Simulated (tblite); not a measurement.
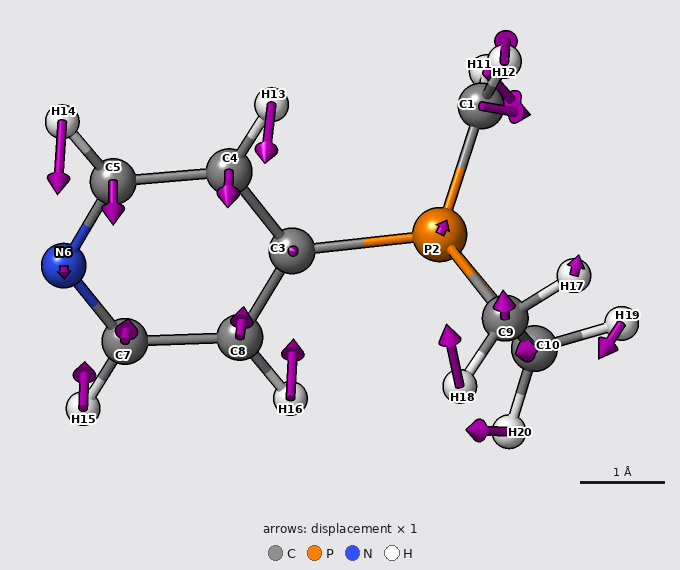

This is a relaxation of C8H10NP. The starting structure is drawn; purple arrows show the displacements, at their true length. The two geometries are superimposed by the best rigid fit.

Style: ball-and-stick. Shown at a tilt.

Theory: GFN2-xTB geometry optimisation, gas phase in tblite. 

### What happened in the run?

Over 147 geometry steps the energy falls by 93.1 kJ/mol. The largest move after the best rigid fit is that of H14, 1.04 Å. Largest moves by element: H 1.04 Å, C 0.78 Å, P 0.20 Å, N 0.17 Å. Some distances before and after: C1–P2 1.621 → 1.721 Å, P2–C3 1.774 → 1.859 Å, C10–H19 1.128 → 1.081 Å, C9–H17 1.113 → 1.081 Å. Among the angles between lasting bonds that change: C1–P2–C3 113.9° → 136.8°, C3–P2–C10 123.1° → 104.4°, H11–C1–H12 124.5° → 109.1°. Among other motions, torsion angles change about P2–C3 by about 40°.

Run time: the GFN2-xTB geometry optimisation behind this (20 atoms in its input) took 1 s on one thread of Arm Neoverse V2, with a peak memory of 0.17 GiB. The host was shared with other jobs.
